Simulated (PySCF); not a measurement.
## C3H9B: one change and its effect

System: C3H9B (trimethylborane), SMILES CB(C)C.
Method of run 1: GIAO PBE0/STO-3G NMR shielding, non-relativistic, gas phase (PySCF 2.14.0).

The geometry comes from this level: PBE0-D3(BJ)/def2-SVP. Text and figures count atoms from 1; the logs count them from 0 in places.

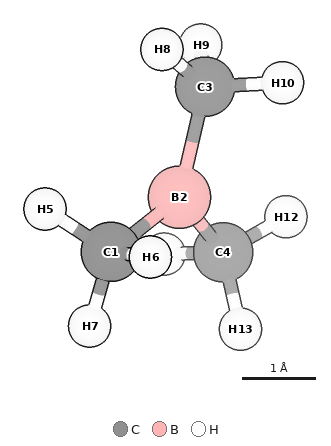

The structure (ball-and-stick view, seen at a tilt; atoms are numbered from 1 in the order of the input). Bond lengths as drawn: B–C 1.57 to 1.58 Å and C–H 1.10 to 1.11 Å.

**Input file, run 1**
```
{"job": {"kind": "nmr", "xc": "PBE0", "basis": "STO-3G", "pop": true}, "charge": 0, "multiplicity": 1}
C     -0.295074     1.553380     0.099543
B     -0.006550     0.006294     0.079655
C      1.470777    -0.522134     0.219706
C     -1.187085    -1.022172    -0.075077
H      0.389533     2.104184    -0.567264
H     -0.055638     1.917593     1.117401
H     -1.332403     1.844625    -0.121993
H      2.256699     0.243210     0.138582
H      1.679177    -1.331515    -0.500660
H      1.563012    -0.997169     1.214878
H     -1.425512    -1.039072    -1.157514
H     -0.950450    -2.056747     0.215614
H     -2.115286    -0.699499     0.423089
```

The first line tells a small driver script what to run in PySCF; the rest is the geometry in Å.

Launched with:
```bash
OMP_NUM_THREADS=1 python <driver script> task.json out
```

Hardware: 1 CPU thread, shared host.

**Output (run 1)**
```
coarse grid: 9928 points
cycle   1  E = -142.6985720705  dE = -3.511e-02  |g| = 2.926e-01  |ddm| = 4.002e+00
cycle   2  E = -142.7106217856  dE = -1.205e-02  |g| = 2.214e-01  |ddm| = 6.689e-01
cycle   3  E = -142.7256486028  dE = -1.503e-02  |g| = 7.208e-03  |ddm| = 2.861e-01
cycle   4  E = -142.7256638947  dE = -1.529e-05  |g| = 2.915e-03  |ddm| = 1.519e-02
cycle   5  E = -142.7256673044  dE = -3.410e-06  |g| = 1.004e-04  |ddm| = 4.653e-03
final grid: 93184 points
cycle   6  E = -142.7117522600  dE = -5.398e-06  |g| = 3.452e-03  |ddm| = 1.159e-02
cycle   7  E = -142.7117537000  dE = -1.440e-06  |g| = 2.730e-03  |ddm| = 7.842e-03
cycle   8  E = -142.7117559591  dE = -2.259e-06  |g| = 4.266e-05  |ddm| = 3.446e-03
cycle   9  E = -142.7117559598  dE = -6.802e-10  |g| = 1.316e-05  |ddm| = 8.502e-05
converged SCF energy = -142.7117559598

GIAO shielding tensors (ppm)
atom      isotropic    diamagn.    paramagn.     s11        s22        s33       span
  0 C      217.944     245.842     -27.898    206.341    222.045    225.444     19.103
  1 B       38.139     195.726    -157.587    -15.610    -13.767    143.794    159.403
  2 C      218.324     245.870     -27.546    206.511    222.470    225.991     19.479
  3 C      217.577     246.084     -28.507    206.545    220.303    225.882     19.337
  4 H       31.338      30.631       0.707     26.906     29.379     37.730     10.824
  5 H       31.681      30.306       1.375     27.469     29.234     38.341     10.872
  6 H       31.281      30.849       0.432     26.879     29.798     37.165     10.286
  7 H       31.307      30.881       0.426     26.874     29.825     37.221     10.347
  8 H       31.335      30.671       0.665     26.930     29.472     37.604     10.674
  9 H       31.739      30.394       1.344     27.516     29.180     38.520     11.004
 10 H       31.877      30.554       1.323     27.771     29.163     38.698     10.927
 11 H       31.244      30.838       0.406     26.834     29.765     37.132     10.298
 12 H       31.226      30.641       0.585     26.826     29.482     37.368     10.542
```

For run 2 the input was changed thus:
```diff
-"basis": "STO-3G"
+"basis": "def2-TZVP"
```

What does this change do to the results?

The total energy of run 2 is 1099.1 kcal/mol lower, which measures the change of settings and not a stability. The HOMO goes from −7.06 to −8.48 eV. The LUMO goes from 2.58 to −0.13 eV. Of all shieldings, the largest change is that of C4, by −47.0 ppm. The SCF takes 12 iterations against 9. The basis functions go from 29 to 178.

**Output (run 2)**
```
coarse grid: 9928 points
cycle   1  E = -144.4069442307  dE =  1.732e-02  |g| = 5.088e-01  |ddm| = 2.311e+00
cycle   2  E = -144.3920918175  dE =  1.485e-02  |g| = 5.607e-01  |ddm| = 9.576e-01
cycle   3  E = -144.4756992538  dE = -8.361e-02  |g| = 1.710e-02  |ddm| = 5.958e-01
cycle   4  E = -144.4757486244  dE = -4.937e-05  |g| = 1.264e-02  |ddm| = 2.450e-02
cycle   5  E = -144.4757940413  dE = -4.542e-05  |g| = 4.423e-04  |ddm| = 1.150e-02
cycle   6  E = -144.4757941086  dE = -6.731e-08  |g| = 1.097e-04  |ddm| = 8.611e-04
final grid: 93184 points
cycle   7  E = -144.4631979917  dE = -5.291e-05  |g| = 7.380e-03  |ddm| = 5.325e-02
cycle   8  E = -144.4631951907  dE =  2.801e-06  |g| = 8.039e-03  |ddm| = 1.232e-02
cycle   9  E = -144.4632113676  dE = -1.618e-05  |g| = 1.911e-04  |ddm| = 6.380e-03
cycle  10  E = -144.4632113741  dE = -6.550e-09  |g| = 1.298e-04  |ddm| = 3.160e-04
cycle  11  E = -144.4632113790  dE = -4.871e-09  |g| = 8.544e-06  |ddm| = 1.147e-04
cycle  12  E = -144.4632113790  dE = -2.001e-11  |g| = 2.388e-06  |ddm| = 1.089e-05
converged SCF energy = -144.4632113790

GIAO shielding tensors (ppm)
atom      isotropic    diamagn.    paramagn.     s11        s22        s33       span
  0 C      171.162     247.312     -76.150    152.723    173.383    187.380     34.657
  1 B       15.987     190.213    -174.226    -38.536    -36.192    122.689    161.224
  2 C      171.879     247.555     -75.675    153.005    174.993    187.640     34.635
  3 C      170.597     247.345     -76.749    152.701    172.320    186.769     34.068
  4 H       30.537      30.093       0.444     26.907     29.629     35.075      8.168
  5 H       30.818      29.638       1.180     27.407     29.704     35.342      7.935
  6 H       30.530      30.586      -0.056     27.037     29.763     34.790      7.754
  7 H       30.579      30.638      -0.059     27.045     29.814     34.877      7.832
  8 H       30.526      30.116       0.410     26.978     29.763     34.838      7.861
  9 H       30.938      29.773       1.165     27.432     29.685     35.698      8.265
 10 H       31.039      29.660       1.379     27.618     29.778     35.722      8.104
 11 H       30.494      30.476       0.017     26.966     29.839     34.676      7.710
 12 H       30.428      30.218       0.210     26.882     29.629     34.772      7.889
```

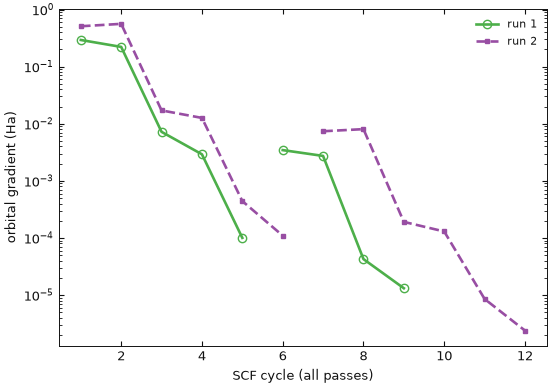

Convergence of the two runs: orbital gradient against the SCF cycle. A break in a curve parts two SCF passes (coarse and final grid). Run 1 takes 9 cycles in all, and run 2 takes 12.

**The two runs side by side**

| quantity | run 1 | run 2 |
| --- | --- | --- |
| outcome | converged | converged |
| total energy (hartree) | −142.711756 | −144.463211 |
| HOMO (eV) | −7.06 | −8.48 |
| LUMO (eV) | 2.58 | −0.13 |
| dipole moment (D) | 0.04 | 0.03 |
| shielding of C1 (ppm) | 217.9 | 171.2 |
| shielding of B2 (ppm) | 38.1 | 16.0 |
| shielding of C3 (ppm) | 218.3 | 171.9 |
| shielding of C4 (ppm) | 217.6 | 170.6 |
| shielding of H6 (ppm) | 31.7 | 30.8 |
| shielding of H9 (ppm) | 31.3 | 30.5 |
| shielding of H11 (ppm) | 31.9 | 31.0 |
| SCF iterations | 9 | 12 |
| basis functions | 29 | 178 |
| wall time (shared host) | 3 s | 24 s |

Hardware for the timed runs behind this: one thread of Arm Neoverse N1. The machines were shared with other jobs.
